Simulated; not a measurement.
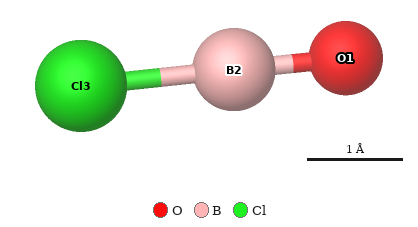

**Figure 1.** The structure (ball-and-stick view, seen at an oblique angle; atoms are numbered from 1 in the order of the input). Bond lengths as drawn: B–Cl 1.63 Å and B–O 1.20 Å.

# Single-point calculation, with input and output: BClO

The run: single-point calculation of BClO. Method and program: r2SCAN/cc-pVTZ, RKS, dispersion D3(BJ)-ATM.

## Input
```yaml
crystal:
  periodic: [false, false, false]
  atoms:
    - {symbol: O, position_ang: [0.761110, 0.164340, 1.808370]}
    - {symbol: B, position_ang: [1.346670, -0.241020, 2.768480]}
    - {symbol: Cl, position_ang: [2.141360, -0.802560, 4.079530]}
basis:
  gaussian:
    orbitals: cc-pVTZ
hamiltonian:
  xc: {name: r2SCAN}
  dispersion: d3bjatm
```

Command:
```bash
dft run input.yaml --threads 1 --pin off --max-ram 2610MiB --events-out events.jsonl --progress --plain --runs-dir runs
```

## Output
```
Functional definition: r2SCAN
  name "r2SCAN"
  parameter k0 = 0.174
  parameter k1 = 0.065
  parameter a1 = 4.9479
  exchange = r2scan_x(k0 = k0, k1 = k1, a1 = a1)
  correlation = r2scan_c
652 factors; their error is unknown
mean field evaluation 1: about -15240.3539 eV, gradient 6.2e1 eV
mean field evaluation 2: about -15174.4128 eV, gradient 1.7e2 eV
mean field evaluation 4: about -15246.8649 eV, gradient 1.3e1 eV
mean field evaluation 8: about -15247.2368 eV, gradient 1.6e-1 eV
mean field evaluation 16: about -15247.2182 eV, gradient 8.5e-5 eV
mean field -15247.21815919 eV, -560.3249324147 hartree, gradient 8.5e-5 eV, S^2 0.000000; 0 other end points of the search recorded, 0 dependent functions left out
reference -15247.21816747 eV, -560.3249327189 hartree; 15, 15 occupied and 79, 79 virtual orbitals, 652 factors
Total energy: -15247.22917587 eV, -560.3253372700 hartree
```

## Summary

| quantity | value |
| --- | --- |
| outcome | converged |
| total energy | −560.325337 hartree |
| SCF energy | −560.324933 hartree |
| dispersion energy | −0.000405 hartree |
| basis functions | 94 |
| SCF solution under orbital rotations | stable |
| hardware | 1 thread of Intel Xeon @ 2.70GHz, 189 GiB of memory available, shared host |
| wall time | 2.3 s |
| peak memory | 0.12 GiB |
